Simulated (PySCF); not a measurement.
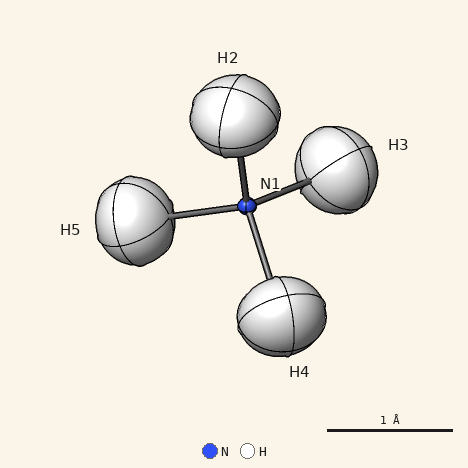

Displacement ellipsoids at the 50 % level, enlarged 3 times, from the internal vibrations of the free molecule (harmonic, no overall translation or rotation; no half-axis is drawn under 0.075 Å). Charge +1, singlet. Vibrations computed with RKS-based PBE0, N def2-TZVP, H def2-TZVP; non-relativistic; density fitting (PySCF 2.14.0). Temperature: 298 K.

Give the displacement parameters, one line for each set of equivalent atoms.

```tsv
atom	U_eq (Å²)	rms amplitudes (Å)
N1	0.00014	0.012, 0.012, 0.012
H2, H3, H4, H5	0.0056	0.068, 0.078, 0.078
```

Time and hardware: the PySCF run behind this (5 atoms in its input) took 5.5 s (wall time) on 2 threads of Arm Neoverse V2. The host was shared with other jobs.
